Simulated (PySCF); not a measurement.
**UB2PLYP/STO-6G run of CH2F (SMILES [CH2]F)**

Aim: the energy change on altering one bond length of CH2F at UB2PLYP/STO-6G, from 2 runs. Input form: a Python script.

Program for the calculation: PySCF 2.14.0.

9 further runs of the same task are left out: 9 set aside as unsound or not needed.

## (1) The molecule

CH2F: 4 atoms, total charge 0, spin state doublet. SMILES: `[CH2]F`. Geometry: relaxed at PBE0-D4/def2-TZVP.

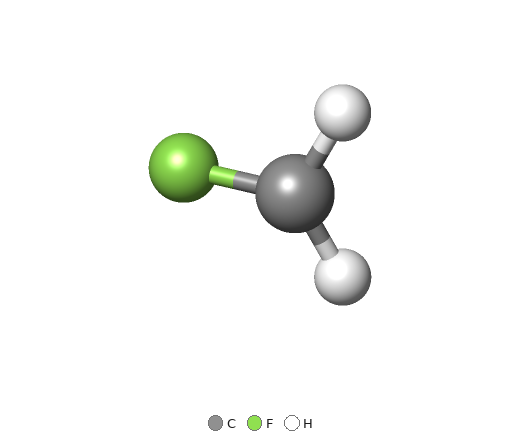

The structure, seen from a chosen angle (carbon grey, fluorine green, hydrogen white).

## (2) The energy at UB2PLYP/STO-6G

Input file job.py:

```python
from pyscf import gto, dft, mp

mol = gto.M(
    atom='''
C     -0.056881    -0.108848    -0.247743
F      1.795240     1.311470     0.688994
H     -1.789382     0.892518    -0.666128
H      0.051023    -2.095139     0.224877
''',
    unit='bohr',
    spin=1,
    max_memory=1860,
    charge=0,
    basis='sto-6g',
    verbose=3,
)

mf = dft.UKS(mol)
mf.xc = '0.53*HF + 0.47*B88, 0.73*LYP'
mf.grids.level = 5
mf.conv_tol = 1e-10
mf.kernel()
if not mf.converged:
    mf = mf.newton().run(mf.mo_coeff, mf.mo_occ)

pt = mp.MP2(mf, frozen=2).run()
etot = mf.e_tot + 0.27 * pt.e_corr
print('PT2 part  %.8f' % (0.27 * pt.e_corr))
print('E = %.10f Eh' % etot)
```

Command:

```
$ OMP_NUM_THREADS=1 python job.py
```

Log:

```text
converged SCF energy = -138.247236816889  <S^2> = 0.75432972  2S+1 = 2.004325
E(UMP2) = -138.324901178281  E_corr = -0.0776643613918129
E(SCS-UMP2) = -138.330159407004  E_corr = -0.0829225901155338
PT2 part  -0.02096938
E = -138.2682061945 Eh
```

It took 7.2 s on 1 thread of AMD EPYC 7B13 (Zen 3), shared host; peak memory 0.17 GiB.

## (3) The distorted shape, same level

Input file calc.py:

```python
from pyscf import gto, dft, mp

mol = gto.Mole()
mol.atom = [
    ('C', (-0.058648, 0.467922, -0.256143)),
    ('F', (0.921452, 1.219522, 0.239557)),
    ('H', (-0.975448, 0.997822, -0.477543)),
    ('H', (0.027000, -1.108700, 0.119000)),
]
mol.max_memory = 1860
mol.basis = 'sto-6g'
mol.spin = 1
mol.verbose = 3
mol.charge = 0
mol.build()

calc0 = dft.UKS(mol)
calc0.xc = '0.53*HF + 0.47*B88, 0.73*LYP'
calc0.grids.level = 5
calc0.conv_tol = 1e-10
calc0.kernel()
if not calc0.converged:
    calc0 = calc0.newton().run(calc0.mo_coeff, calc0.mo_occ)

pt = mp.MP2(calc0, frozen=2).run()
e_final = calc0.e_tot + 0.27 * pt.e_corr
print('PT2 part  %.8f' % (0.27 * pt.e_corr))
print('E = %.10f Eh' % e_final)
```

Command:

```
$ OMP_NUM_THREADS=1 python calc.py
```

Log:

```text
WARN: HOMO -0.0368571391370252 >= LUMO -0.0368571391370256

converged SCF energy = -138.147122506891  <S^2> = 0.7949828  2S+1 = 2.044488
E(UMP2) = -138.249743596983  E_corr = -0.102621090091862
E(SCS-UMP2) = -138.257553949938  E_corr = -0.110431443047049
PT2 part  -0.02770769
E = -138.1748302012 Eh
```

Wall time 4.8 s (1 thread of AMD EPYC 7B13 (Zen 3), shared host); peak memory 0.17 GiB.

## (4) What came out

Level: UB2PLYP/STO-6G, 2 core orbitals frozen.

| quantity | value |
| --- | --- |
| first shape: total energy | -138.26821 Eh |
| first shape: dipole moment (SCF part) | 0.71 D |
| first shape: HOMO energy (SCF part's orbitals) (highest over α and β) | -5.37 eV |
| first shape: LUMO energy (SCF part's orbitals) (lowest over α and β) | 4.47 eV |
| first shape: ⟨S²⟩ | 0.754 |
| distorted shape: total energy | -138.17483 Eh |
| distorted shape: dipole moment (SCF part) | 0.62 D |
| distorted shape: HOMO energy (SCF part's orbitals) (highest over α and β) | -5.28 eV |
| distorted shape: LUMO energy (SCF part's orbitals) (lowest over α and β) | 4.45 eV |
| distorted shape: ⟨S²⟩ | 0.795 |
| energy change with the C1–H4 bond stretched from 1.082 to 1.623 Å | 2.541 eV |

What this shows: With the C1–H4 bond stretched from 1.082 to 1.623 Å the energy rises by 2.54 eV (59 kcal/mol). The first shape isn't relaxed at this level, so the change isn't measured from a minimum. The minimal basis adds a large error of its own. Mulliken charges (first shape) run from -0.10 on F2 to +0.07 on H3.
